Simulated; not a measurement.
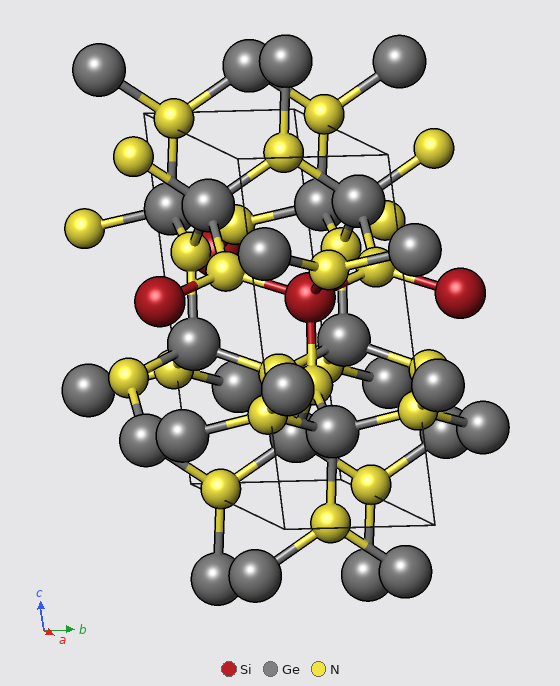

An orthographic ball-and-stick view of the structure, slightly off an axis. The frame is the conventional unit cell; atoms at its boundary are shown with their periodic copies. The bonded neighbours beyond the faces are included.

SiGe₅N₈, space group Pm (No. 6), a = 7.962 Å, b = 3.050 Å, c = 7.973 Å, α = 90.00°, β = 119.89°, γ = 90.00°. It goes back to a structure type filled with these elements by a generator (whether the compound takes this form wasn't checked). Earlier steps of the study may have refined or changed the cell and positions. The program was used for an electronic-structure calculation on it.

This one geometry was computed with an electronic-structure code (DFT, plane waves, PAW) at five levels of theory: r2SCAN, PBE0, PBE, PBE with spin-orbit coupling and HSE06. It was relaxed beforehand with r2SCAN.

### Which level gives the highest pressure at this volume, and what does that say about its equilibrium volume?

Highest: PBE (6.3 GPa) and PBE with spin-orbit coupling (6.3 GPa), which points to the largest equilibrium volume. Lowest, with the smallest volume: PBE0 (-0.8 GPa) and HSE06 (-0.6 GPa). Levels within 0.5 GPa of each other can't be told apart.

### How does the band gap change with the level of theory?

PBE: a gap of 2.58 eV, direct; PBE with spin-orbit coupling: a gap of 2.58 eV, direct; r2SCAN: a gap of 3.07 eV, direct; HSE06: a gap of 4.10 eV, direct; PBE0: a gap of 4.84 eV, direct.

### Collect the results in a table.

| level | cutoff (eV) | k-mesh of the run's cell | gap (eV) | pressure (GPa) |
| --- | --- | --- | --- | --- |
| r2SCAN | 500 | 4×8×4 | 3.07 | 0.0 |
| PBE0 | 420 | 2×6×2 | 4.84 | -0.8 |
| PBE | 420 | 4×8×4 | 2.58 | 6.3 |
| PBE with spin-orbit coupling | 420 | 4×8×4 | 2.58 | 6.3 |
| HSE06 | 420 | 2×6×2 | 4.10 | -0.6 |

Gaps are taken on the k-mesh, the band path or extra points of each run.

Time and hardware: 5 timed runs behind this (inputs of 14 atoms) took 13 to 96 s of wall time each (median 19 s), on one NVIDIA H100 GPU, with 2 threads of AMD EPYC 7R13 (Zen 3). Among them: PBE band structure, 13 s; r2SCAN single point, 19 s; HSE06 single point, 94 s; PBE0 single point, 96 s. Each time covers all that its run computed. The hosts were shared, and the program was a development build.
